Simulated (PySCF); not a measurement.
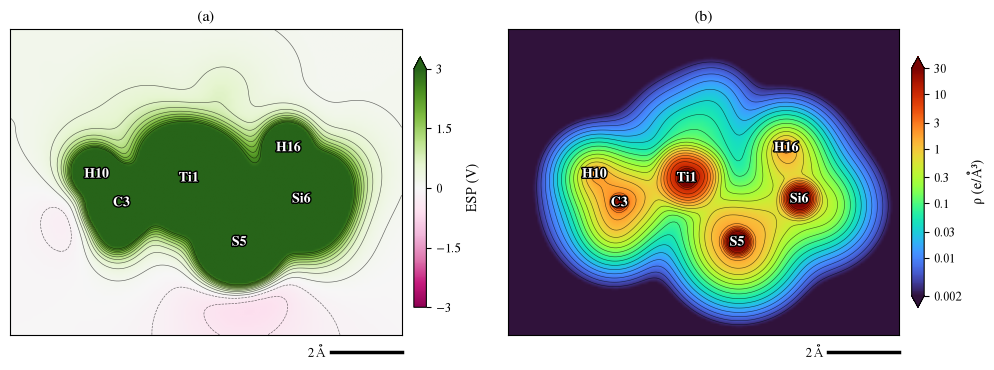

The picture shows: C$_{3}$H$_{12}$SSiTi. (a) molecular electrostatic potential; (b) total electron density on the plane of atoms S5, Ti1 and Si6.

Geometry: PBE0-D3(BJ)/def2-SVP.

Theory: PBE0/def2-SVPD, SCF density, gas phase (PySCF).

```xyz
18

Ti    0.1829    0.1055    0.4725
C     1.0688   -1.5247   -0.3970
C     1.1755    0.4826    2.2130
C     0.5307    1.7437   -0.7063
S    -2.0536   -0.1471    0.9593
Si   -2.5652   -0.6589   -1.0506
H     1.2190   -1.3359   -1.4738
H     2.0517   -1.6718    0.0853
H     0.4606   -2.4351   -0.2648
H     2.1863    0.8645    1.9883
H     1.2522   -0.4528    2.7934
H     0.6155    1.2344    2.7946
H     0.3268    2.6484   -0.1077
H    -0.0873    1.7656   -1.6178
H     1.5987    1.7291   -0.9887
H    -1.3442   -0.5665   -1.9154
H    -3.0882   -2.0541   -1.1248
H    -3.5865    0.2898   -1.5818
```

Interpret the plot.

- The plane passes through Ti, C, S, Si and H nuclei.
- C–Ti (2.04 Å): the density is about 0.84 e/Å³ at the midpoint.
- Si–S (2.14 Å): the density is about 0.79 e/Å³ at the midpoint.
- Ti–S (2.30 Å): ρ at the midpoint is about 0.58 e/Å³.
- Ti–Si (3.23 Å): ρ is about 0.17 e/Å³ halfway.
- C–H (1.10 Å): ρ is about 1.8 e/Å³ halfway.
- Outside the dense part of the molecule the potential is most negative (−0.6 V) near S5.

Cost: the TDDFT PBE0/def2-SVPD run behind this (18 atoms in its input) took 69 s of wall time on one thread of Arm Neoverse V1, with a peak memory of 1.1 GiB. The host was shared with other jobs.
